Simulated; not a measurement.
# Layer-resolved density of states of Li/Mo(100)

The density of states of Li/Mo(100), projected onto the atoms of each layer (LDA, 5 × 5 k-points in the plane). Symbols along the top name the layers, the dashed line is the Fermi level. The brightest or darkest 1 % of values share one colour.

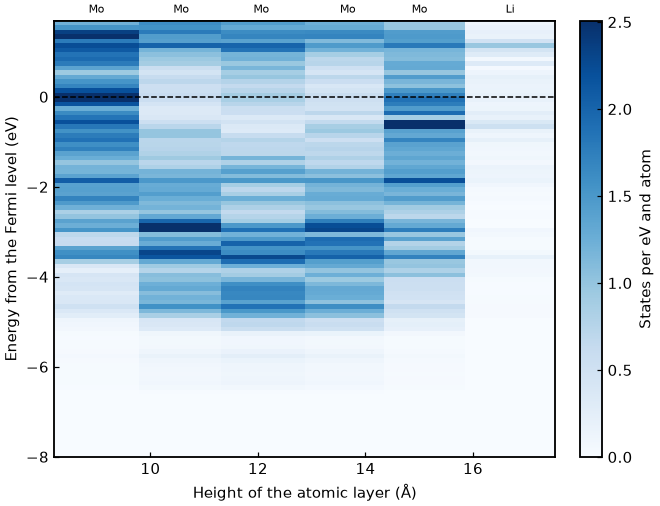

Within 1 eV of the Fermi level the Mo layer at 9.0 Å has the most states, 1.87 per eV and atom, and the Li layer at 16.7 Å (one atom a cell, where full layers have four) the fewest, 0.21. There is one Li atom to 39.7 Å² of surface. Li sits on the upper face alone, in hollows; whether it would rather sit elsewhere isn't told here. The lower face is bare. Only some of the empty bands were computed, so the map stops below the last of them and may lack states near its top.

Run time: 5.4 min on 4 threads of Arm Neoverse V1, shared host (relaxation of atoms and DOS, LDA, LiMo20, 21 atoms, k-mesh 5×5×1, cutoff 420 eV).
